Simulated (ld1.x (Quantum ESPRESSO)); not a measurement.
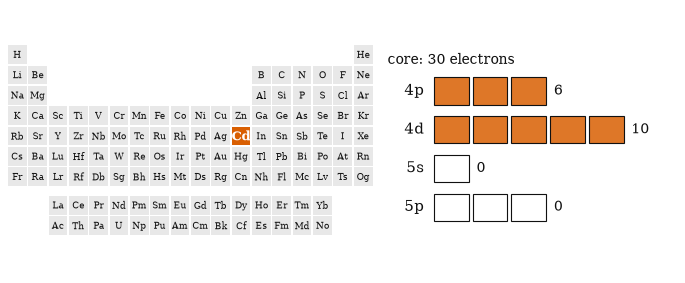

Left, the place of cadmium in the periodic table; right, the valence shells of the reference configuration: a box for each of the 2l + 1 orbitals, shaded by the share of the shell that is filled, with the electron count at the right.

**Cd: pseudopotential generation (part 1 of 2)**

Cadmium (Cd, Z = 48), core [Ar] 3d10 4s2, reference valence 4p6 4d10 5s0 5p0 (an ion of charge +2), valence charge 18. Computed at this level: TM potential, LDA (PZ), scalar-relativistic, made with ld1.x (Quantum ESPRESSO) 7.5.

## Key numbers

- outcome: generated, with a ghost state
- cutoffs needed: 80 Ry and 120 Ry (the cutoffs, on a coarse ladder, from which the occupation-weighted sum of valence levels, in a spherical-Bessel basis at the reference potential, stays within 10 and 1 mRy of its value at 400 Ry); ghost states and empty shells don't enter this sum
- ghost test: ghost state below the valence levels: s at -158.9 eV (spherical-Bessel basis up to 400 Ry, 20 bohr box)
- largest excitation error: +129 meV (all-electron minus pseudo) for 4p6 4d10 5s0 5p2, out of 7 test configurations
- range over which the phases arctan(r u′/u) at the test radius agree within 0.05 rad (a looser test near the poles than one of phase shifts): s: up to about 1.0 Ry; p: up to about -0.8 Ry; d: over the whole range computed
- hardware: 1 CPU thread, shared host
- wall time: 2.4 s

## Notes

The potential has a bound ghost state, so it can't be used as it stands. The scattering phases part by more than π/2 and stay apart in s from about 4.1 Ry: a level there is either far displaced or one that only the pseudo-atom has.

## Input
```
 &input
   title='Cd', zed=48., rel=1, dft='PZ', iswitch=3,
   config='[Kr] 4d10 5s0 5p0',
   nld=3, rlderiv=2.05, eminld=-8.0, emaxld=5.0, deld=0.04
 /
 &inputp
   pseudotype=2, tm=.true., lloc=2,
   nlcc=.true., new_core_ps=.true.,
   file_pseudopw='Cd.UPF', file_wfcaegen='ae.wfc', file_wfcncgen='nc.wfc', file_beta='beta', file_chi='chi'
 /
3
5S  1  0   0.00   0.00  1.90  1.90  0.0
4P  2  1   6.00   0.00  1.60  1.60  0.0
4D  3  2  10.00   0.00  1.45  1.45  0.0
 &test
   configts(1)='4p6 4d10 5s0 5p0'
 /
```

## Input of the test run
```
 &input
   title='Cd', zed=48., rel=1, dft='PZ', iswitch=2,
   config='[Kr] 4d10 5s0 5p0'
 /
 &test
   file_pseudo='Cd.UPF', nconf=10,
   configts(1)='4p6 4d10 5s0 5p0',
   configts(2)='4p6 4d10 5s2 5p0',
   configts(3)='4p6 4d10 5s1 5p0',
   configts(4)='4p6 4d9 5s0 5p0',
   configts(5)='4p6 4d10 5s0 5p2',
   configts(6)='4p6 4d10 5s1.5 5p0',
   configts(7)='4p6 4d10 5s1 5p1',
   configts(8)='4p6 4d9 5s2 5p0',
   configts(9)='4p6 4d10 5s1 5p0', lsdts(9)=1,
   configts(10)='4p6 4d9 5s0 5p0', lsdts(10)=1
 /
```

Run as:
```bash
ld1.x < Cd.in > Cd.out
```

## Output
```
     Program LD1 v.7.5
     --------------------------- All-electron run ----------------------------

     Cd
     scalar relativistic calculation

     atomic number is 48.00
     dft =PZ   lsd =0 sic =0 latt =0  beta=0.20 tr2=1.0E-14
     Exchange-correlation= PZ
                           (   1   1   0   0   0   0   0)
     mesh =1239 r(mesh) =  99.86297 a.u. xmin = -7.00 dx = 0.01250
     1 Ry =  13.60569312 eV, c = 137.03599908

     n l     nl                  e(Ry)          e(Ha)          e(eV)
     1 0     1S 1( 2.00)     -1948.6358      -974.3179    -26512.5405
     2 0     2S 1( 2.00)      -290.5434      -145.2717     -3953.0439
     2 1     2P 1( 6.00)      -261.0124      -130.5062     -3551.2550
     3 0     3S 1( 2.00)       -55.2464       -27.6232      -751.6662
     3 1     3P 1( 6.00)       -45.5584       -22.7792      -619.8535
     4 0     4S 1( 2.00)        -9.1767        -4.5884      -124.8556
     4 1     4P 1( 6.00)        -6.3223        -3.1611       -86.0190
     3 2     3D 1(10.00)       -30.3475       -15.1737      -412.8983
     4 2     4D 1(10.00)        -2.2569        -1.1284       -30.7062
     5 0     5S 1( 0.00)        -1.5918        -0.7959       -21.6570
     5 1     5P 1( 0.00)        -1.0823        -0.5412       -14.7258

     final scf error:  8.4E-15 reached in  27 iterations

     Etot =  -11177.223819 Ry,   -5588.611909 Ha, -152073.877243 eV

     Ekin =   11627.841418 Ry,    5813.920709 Ha,  158204.842015 eV
     Encl =  -26971.221506 Ry,  -13485.610753 Ha, -366962.162959 eV
     Eh   =    4463.619281 Ry,    2231.809640 Ha,   60730.634153 eV
     Exc  =    -297.463012 Ry,    -148.731506 Ha,   -4047.190451 eV

     normalization and overlap integrals

     s(1S/1S) =  1.000000  <r> =   0.0304  <r2> =    0.0013  r(max) =   0.0198
     s(2S/2S) =  1.000000  <r> =   0.1318  <r2> =    0.0205  r(max) =   0.1112
     s(2P/2P) =  1.000000  <r> =   0.1149  <r2> =    0.0161  r(max) =   0.0888
     s(3S/3S) =  1.000000  <r> =   0.3590  <r2> =    0.1474  r(max) =   0.3259
     s(3P/3P) =  1.000000  <r> =   0.3576  <r2> =    0.1485  r(max) =   0.3178
     s(4S/4S) =  1.000000  <r> =   0.8788  <r2> =    0.8756  r(max) =   0.7916
     s(4P/4P) =  1.000000  <r> =   0.9596  <r2> =    1.0556  r(max) =   0.8427
     s(3D/3D) =  1.000000  <r> =   0.3350  <r2> =    0.1335  r(max) =   0.2668
     s(4D/4D) =  1.000000  <r> =   1.2537  <r2> =    1.8857  r(max) =   0.9790
     s(5S/5S) =  1.000000  <r> =   2.4368  <r2> =    6.6853  r(max) =   2.1251
     s(5P/5P) =  1.000000  <r> =   2.9516  <r2> =    9.8510  r(max) =   2.5633

     ------------------------ End of All-electron run ------------------------

     --------------------- Generating NC pseudopotential ---------------------

      Generating local pot.: lloc=2, matching radius rcloc =   1.4500

      Computing core charge for nlcc:

       r > 0.59 : true rho core
      Core charge pseudized with two Bessel functions
      Integrated core pseudo-charge :  17.28

      Wfc   5S  rcut= 1.923  Using Troullier-Martins method

      Wfc   4P  rcut= 1.614  Using Troullier-Martins method

     ------------------- End of pseudopotential generation -------------------

     --------------------------- All-electron run ----------------------------

     Cd
     scalar relativistic calculation

     atomic number is 48.00
     dft =PZ   lsd =0 sic =0 latt =0  beta=0.20 tr2=1.0E-14
     Exchange-correlation= PZ
                           (   1   1   0   0   0   0   0)
     mesh =1239 r(mesh) =  99.86297 a.u. xmin = -7.00 dx = 0.01250
     1 Ry =  13.60569312 eV, c = 137.03599908

     n l     nl                  e(Ry)          e(Ha)          e(eV)
     1 0     1S 1( 2.00)     -1948.6358      -974.3179    -26512.5405
     2 0     2S 1( 2.00)      -290.5434      -145.2717     -3953.0439
     2 1     2P 1( 6.00)      -261.0124      -130.5062     -3551.2550
     3 0     3S 1( 2.00)       -55.2464       -27.6232      -751.6662
     3 1     3P 1( 6.00)       -45.5584       -22.7792      -619.8535
     4 0     4S 1( 2.00)        -9.1767        -4.5884      -124.8556
     4 1     4P 1( 6.00)        -6.3223        -3.1611       -86.0190
     3 2     3D 1(10.00)       -30.3475       -15.1737      -412.8983
     4 2     4D 1(10.00)        -2.2569        -1.1284       -30.7062
     5 0     5S 1( 0.00)        -1.5918        -0.7959       -21.6570
     5 1     5P 1( 0.00)        -1.0823        -0.5412       -14.7258

     final scf error:  8.4E-15 reached in  27 iterations

     Etot =  -11177.223819 Ry,   -5588.611909 Ha, -152073.877243 eV

     Ekin =   11627.841418 Ry,    5813.920709 Ha,  158204.842015 eV
     Encl =  -26971.221506 Ry,  -13485.610753 Ha, -366962.162959 eV
     Eh   =    4463.619281 Ry,    2231.809640 Ha,   60730.634153 eV
     Exc  =    -297.463012 Ry,    -148.731506 Ha,   -4047.190451 eV

     normalization and overlap integrals

     s(1S/1S) =  1.000000  <r> =   0.0304  <r2> =    0.0013  r(max) =   0.0198
     s(2S/2S) =  1.000000  <r> =   0.1318  <r2> =    0.0205  r(max) =   0.1112
     s(2P/2P) =  1.000000  <r> =   0.1149  <r2> =    0.0161  r(max) =   0.0888
     s(3S/3S) =  1.000000  <r> =   0.3590  <r2> =    0.1474  r(max) =   0.3259
     s(3P/3P) =  1.000000  <r> =   0.3576  <r2> =    0.1485  r(max) =   0.3178
     s(4S/4S) =  1.000000  <r> =   0.8788  <r2> =    0.8756  r(max) =   0.7916
     s(4P/4P) =  1.000000  <r> =   0.9596  <r2> =    1.0556  r(max) =   0.8427
     s(3D/3D) =  1.000000  <r> =   0.3350  <r2> =    0.1335  r(max) =   0.2668
     s(4D/4D) =  1.000000  <r> =   1.2537  <r2> =    1.8857  r(max) =   0.9790
     s(5S/5S) =  1.000000  <r> =   2.4368  <r2> =    6.6853  r(max) =   2.1251
     s(5P/5P) =  1.000000  <r> =   2.9516  <r2> =    9.8510  r(max) =   2.5633

     ------------------------ End of All-electron run ------------------------

     Computing logarithmic derivative in   2.05972
     Computing logarithmic derivative in   2.05972
     Computing the partial wave expansion
     R is outside the sphere for l=    0 j= 0.00
     R is outside the sphere for l=    1 j= 0.00
       no projector for channel:   2

     ---------------------- Testing the pseudopotential ----------------------

     Cd
     scalar relativistic calculation

     atomic number is 48.00   valence charge is 18.00
     dft =PZ   lsd =0 sic =0 latt =0  beta=0.20 tr2=1.0E-14
     mesh =1239 r(mesh) =  99.86297 xmin = -7.00 dx = 0.01250

     n l     nl             e AE (Ry)        e PS (Ry)    De AE-PS (Ry)
     2 1     4P   1( 6.00)       -6.32228       -6.32228       -0.00000
     3 2     4D   1(10.00)       -2.25686       -2.25687        0.00001
     1 0     5S   1( 0.00)       -1.59176       -1.59176        0.00000
     3 1     5P   1( 0.00)       -1.08233       -1.09244        0.01011  !

     eps = 6.8E-15  iter = 13

     Etot =  -11177.223819 Ry,   -5588.611909 Ha, -152073.877243 eV
     Etotps =  -330.070630 Ry,    -165.035315 Ha,   -4490.839706 eV

     Ekin =     116.001823 Ry,      58.000912 Ha,    1578.285212 eV
     Encl =    -557.481654 Ry,    -278.740827 Ha,   -7584.924312 eV
     Ehrt =     202.763731 Ry,     101.381866 Ha,    2758.741104 eV
     Ecxc =    -103.080774 Ry,     -51.540387 Ha,   -1402.485384 eV
     (Ecc =     -72.345037 Ry,     -36.172518 Ha,    -984.304370 eV)
     Epseu=      11.726244 Ry,       5.863122 Ha,     159.543675 eV

     ---------------------- End of pseudopotential test ----------------------
```

## Output of the test run (extracts)
```
     ---------------------- Testing the pseudopotential ----------------------

     Cd
     scalar relativistic calculation

     atomic number is 48.00   valence charge is 18.00
     dft =PZ   lsd =0 sic =0 latt =0  beta=0.20 tr2=1.0E-14
     mesh =1239 r(mesh) =  99.86297 xmin = -7.00 dx = 0.01250

     n l     nl             e AE (Ry)        e PS (Ry)    De AE-PS (Ry)
     2 1     4P   1( 6.00)       -6.32228       -6.32228       -0.00000
     3 2     4D   1(10.00)       -2.25686       -2.25687        0.00001
     1 0     5S   1( 0.00)       -1.59176       -1.59176        0.00000
     3 1     5P   1( 0.00)       -1.08233       -1.09244        0.01011  !

     eps = 5.8E-15  iter = 13

     Etot =  -11177.223819 Ry,   -5588.611909 Ha, -152073.877243 eV
     Etotps =  -330.070630 Ry,    -165.035315 Ha,   -4490.839706 eV

     Ekin =     116.001823 Ry,      58.000912 Ha,    1578.285211 eV
     Encl =    -557.481654 Ry,    -278.740827 Ha,   -7584.924312 eV
     Ehrt =     202.763731 Ry,     101.381866 Ha,    2758.741104 eV
     Ecxc =    -103.080774 Ry,     -51.540387 Ha,   -1402.485384 eV
     (Ecc =     -72.345037 Ry,     -36.172518 Ha,    -984.304370 eV)
     Epseu=      11.726244 Ry,       5.863122 Ha,     159.543675 eV

     ---------------------- End of pseudopotential test ----------------------

     ---------------------- Testing the pseudopotential ----------------------

     Cd
     scalar relativistic calculation

     atomic number is 48.00   valence charge is 18.00
     dft =PZ   lsd =0 sic =0 latt =0  beta=0.20 tr2=1.0E-14
     mesh =1239 r(mesh) =  99.86297 xmin = -7.00 dx = 0.01250

     n l     nl             e AE (Ry)        e PS (Ry)    De AE-PS (Ry)
     2 1     4P   1( 6.00)       -4.92338       -4.93530        0.01192  !
     3 2     4D   1(10.00)       -0.87432       -0.87984        0.00552  !
     1 0     5S   1( 2.00)       -0.43815       -0.43761       -0.00054
     3 1     5P   1( 0.00)       -0.09777       -0.10132        0.00355

     eps = 5.4E-15  iter = 19

     Etot =  -11179.219158 Ry,   -5589.609579 Ha, -152101.025213 eV
     Etotps =  -332.065095 Ry,    -166.032548 Ha,   -4517.975781 eV
     dEtot_ae =      -1.995339 Ry
     dEtot_ps =      -1.994465 Ry,   Delta E=      -0.000874 Ry

     Ekin =     114.774945 Ry,      57.387473 Ha,    1561.592681 eV
     Encl =    -581.982321 Ry,    -290.991160 Ha,   -7918.272862 eV
     Ehrt =     226.261825 Ry,     113.130913 Ha,    3078.448958 eV
     Ecxc =    -103.988295 Ry,     -51.994148 Ha,   -1414.832832 eV
     (Ecc =     -72.345037 Ry,     -36.172518 Ha,    -984.304370 eV)
     Epseu=      12.868751 Ry,       6.434375 Ha,     175.088274 eV

     ---------------------- End of pseudopotential test ----------------------

     ---------------------- Testing the pseudopotential ----------------------

     Cd
     scalar relativistic calculation

     atomic number is 48.00   valence charge is 18.00
     dft =PZ   lsd =0 sic =0 latt =0  beta=0.20 tr2=1.0E-14
     mesh =1239 r(mesh) =  99.86297 xmin = -7.00 dx = 0.01250

     n l     nl             e AE (Ry)        e PS (Ry)    De AE-PS (Ry)
     2 1     4P   1( 6.00)       -5.57948       -5.58622        0.00674  !
     3 2     4D   1(10.00)       -1.52467       -1.52759        0.00292
     1 0     5S   1( 1.00)       -0.98913       -0.98836       -0.00077
     3 1     5P   1( 0.00)       -0.55977       -0.56623        0.00646  !

     eps = 2.1E-15  iter = 14

     Etot =  -11178.511514 Ry,   -5589.255757 Ha, -152091.397234 eV
     Etotps =  -331.358027 Ry,    -165.679014 Ha,   -4508.355630 eV
     dEtot_ae =      -1.287696 Ry
     dEtot_ps =      -1.287397 Ry,   Delta E=      -0.000299 Ry

     Ekin =     115.295572 Ry,      57.647786 Ha,    1568.676168 eV
     Encl =    -570.465875 Ry,    -285.232937 Ha,   -7761.583626 eV
     Ehrt =     214.921431 Ry,     107.460716 Ha,    2924.155036 eV
     Ecxc =    -103.550868 Ry,     -51.775434 Ha,   -1408.881328 eV
     (Ecc =     -72.345037 Ry,     -36.172518 Ha,    -984.304370 eV)
     Epseu=      12.441712 Ry,       6.220856 Ha,     169.278119 eV

     ---------------------- End of pseudopotential test ----------------------

     ---------------------- Testing the pseudopotential ----------------------

     Cd
     scalar relativistic calculation

     atomic number is 48.00   valence charge is 18.00
     dft =PZ   lsd =0 sic =0 latt =0  beta=0.20 tr2=1.0E-14
     mesh =1239 r(mesh) =  99.86297 xmin = -7.00 dx = 0.01250

     n l     nl             e AE (Ry)        e PS (Ry)    De AE-PS (Ry)
     2 1     4P   1( 6.00)       -7.52246       -7.52519        0.00273
     3 2     4D   1( 9.00)       -3.38495       -3.38627        0.00133
     1 0     5S   1( 0.00)       -2.39505       -2.39270       -0.00235
     3 1     5P   1( 0.00)       -1.78799       -1.80608        0.01809  !

     eps = 8.7E-15  iter = 15

     Etot =  -11174.412074 Ry,   -5587.206037 Ha, -152035.621508 eV
     Etotps =  -327.257890 Ry,    -163.628945 Ha,   -4452.570428 eV
     dEtot_ae =       2.811745 Ry
     dEtot_ps =       2.812740 Ry,   Delta E=      -0.000995 Ry

     Ekin =     113.008024 Ry,      56.504012 Ha,    1537.552497 eV
     Encl =    -534.809401 Ry,    -267.404701 Ha,   -7276.452594 eV
     Ehrt =     184.472510 Ry,      92.236255 Ha,    2509.876367 eV
     Ecxc =    -101.867418 Ry,     -50.933709 Ha,   -1385.976823 eV
     (Ecc =     -72.345037 Ry,     -36.172518 Ha,    -984.304370 eV)
     Epseu=      11.938394 Ry,       5.969197 Ha,     162.430124 eV

     ---------------------- End of pseudopotential test ----------------------

     ---------------------- Testing the pseudopotential ----------------------

     Cd
     scalar relativistic calculation

     atomic number is 48.00   valence charge is 18.00
     dft =PZ   lsd =0 sic =0 latt =0  beta=0.20 tr2=1.0E-14
     mesh =1239 r(mesh) =  99.86297 xmin = -7.00 dx = 0.01250

     n l     nl             e AE (Ry)        e PS (Ry)    De AE-PS (Ry)
     2 1     4P   1( 6.00)       -5.18744       -5.17737       -0.01007  !
     3 2     4D   1(10.00)       -1.12971       -1.12107       -0.00864  !
     1 0     5S   1( 0.00)       -0.60459       -0.59936       -0.00523  !
     3 1     5P   1( 2.00)       -0.21664       -0.21758        0.00095

     eps = 8.9E-15  iter = 17

     Etot =  -11178.490547 Ry,   -5589.245273 Ha, -152091.111956 eV
     Etotps =  -331.346805 Ry,    -165.673402 Ha,   -4508.202940 eV
     dEtot_ae =      -1.266728 Ry
     dEtot_ps =      -1.276174 Ry,   Delta E=       0.009446 Ry

     Ekin =     116.455915 Ry,      58.227957 Ha,    1584.463442 eV
     Encl =    -578.026715 Ry,    -289.013358 Ha,   -7864.454103 eV
     Ehrt =     222.031713 Ry,     111.015857 Ha,    3020.895353 eV
     Ecxc =    -103.770439 Ry,     -51.885219 Ha,   -1411.868747 eV
     (Ecc =     -72.345037 Ry,     -36.172518 Ha,    -984.304370 eV)
     Epseu=      11.962721 Ry,       5.981361 Ha,     162.761116 eV

     ---------------------- End of pseudopotential test ----------------------

     ---------------------- Testing the pseudopotential ----------------------

     Cd
     scalar relativistic calculation

     atomic number is 48.00   valence charge is 18.00
     dft =PZ   lsd =0 sic =0 latt =0  beta=0.20 tr2=1.0E-14
     mesh =1239 r(mesh) =  99.86297 xmin = -7.00 dx = 0.01250

     n l     nl             e AE (Ry)        e PS (Ry)    De AE-PS (Ry)
     2 1     4P   1( 6.00)       -5.23878       -5.24836        0.00958  !
     3 2     4D   1(10.00)       -1.18741       -1.19171        0.00431
     1 0     5S   1( 1.50)       -0.70486       -0.70413       -0.00072
     3 1     5P   1( 0.00)       -0.31718       -0.32220        0.00501  !

     eps = 3.5E-15  iter = 17

     Etot =  -11178.934303 Ry,   -5589.467152 Ha, -152097.149573 eV
     Etotps =  -331.780505 Ry,    -165.890252 Ha,   -4514.103730 eV
     dEtot_ae =      -1.710485 Ry
     dEtot_ps =      -1.709874 Ry,   Delta E=      -0.000610 Ry

     Ekin =     115.013618 Ry,      57.506809 Ha,    1564.839997 eV
     Encl =    -576.438670 Ry,    -288.219335 Ha,   -7842.847648 eV
     Ehrt =     220.733027 Ry,     110.366513 Ha,    3003.225822 eV
     Ecxc =    -103.776624 Ry,     -51.888312 Ha,   -1411.952902 eV
     (Ecc =     -72.345037 Ry,     -36.172518 Ha,    -984.304370 eV)
     Epseu=      12.688145 Ry,       6.344072 Ha,     172.631001 eV

     ---------------------- End of pseudopotential test ----------------------

     ---------------------- Testing the pseudopotential ----------------------

     Cd
     scalar relativistic calculation

     atomic number is 48.00   valence charge is 18.00
     dft =PZ   lsd =0 sic =0 latt =0  beta=0.20 tr2=1.0E-14
     mesh =1239 r(mesh) =  99.86297 xmin = -7.00 dx = 0.01250

     n l     nl             e AE (Ry)        e PS (Ry)    De AE-PS (Ry)
     2 1     4P   1( 6.00)       -5.06618       -5.06712        0.00094
     3 2     4D   1(10.00)       -1.01297       -1.01111       -0.00186
     1 0     5S   1( 1.00)       -0.53081       -0.52738       -0.00343
     3 1     5P   1( 1.00)       -0.16607       -0.16791        0.00184

     eps = 9.3E-15  iter = 16

     Etot =  -11178.867131 Ry,   -5589.433566 Ha, -152096.235654 eV
     Etotps =  -331.717671 Ry,    -165.858835 Ha,   -4513.248834 eV
     dEtot_ae =      -1.643313 Ry
     dEtot_ps =      -1.647040 Ry,   Delta E=       0.003728 Ry

     Ekin =     115.554952 Ry,      57.777476 Ha,    1572.205212 eV
     Encl =    -579.801036 Ry,    -289.900518 Ha,   -7888.594971 eV
     Ehrt =     223.943261 Ry,     111.971631 Ha,    3046.903291 eV
     Ecxc =    -103.863196 Ry,     -51.931598 Ha,   -1413.130766 eV
     (Ecc =     -72.345037 Ry,     -36.172518 Ha,    -984.304370 eV)
     Epseu=      12.448348 Ry,       6.224174 Ha,     169.368401 eV

     ---------------------- End of pseudopotential test ----------------------
```

(Continued in part 2.)
